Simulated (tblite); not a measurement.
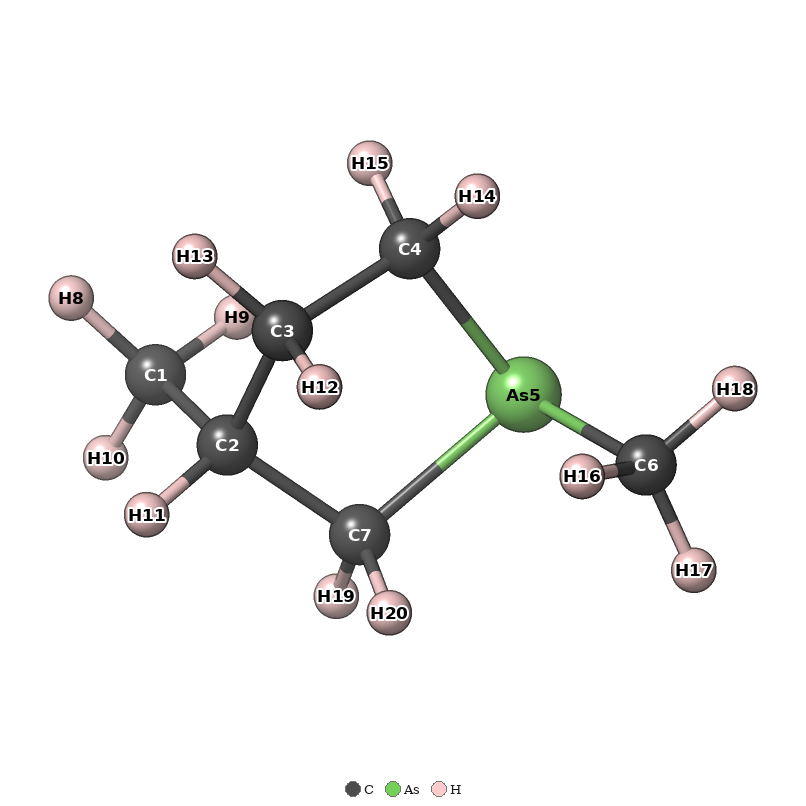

Atoms carry their numbers in the input. The geometry was computed by an optimisation with GFN2-xTB. A GFN2-xTB frequency run at this geometry shows a minimum.

### How are the neighbours of atom 4 arranged?

C4 has 4 neighbours (C3 at 1.52, As5 at 1.99, H14 at 1.09, H15 at 1.09 Å); the arrangement is tetrahedral.

### Describe the coordination of atom 7.

C7 has 4 neighbours (C2 at 1.53, As5 at 1.99, H19 at 1.09, H20 at 1.09 Å); the arrangement is tetrahedral.

### What is the geometry at C1?

C1 has 4 neighbours (C2 at 1.53, H8 at 1.09, H9 at 1.09, H10 at 1.09 Å); the arrangement is tetrahedral.

### How are the neighbours of atom 5 arranged?

As5 has 3 neighbours (C4 at 1.99, C6 at 1.98, C7 at 1.99 Å); the arrangement is trigonal pyramidal.

### What is the dihedral angle C2–C3–C4–As5?

38° in size, that is gauche.

Run time: the GFN2-xTB harmonic vibrations run behind this (20 atoms in its input) needed 1.2 s of wall time on one thread of Arm Neoverse N1, with a peak memory of 0.18 GiB. The host was shared, so the time is rough.
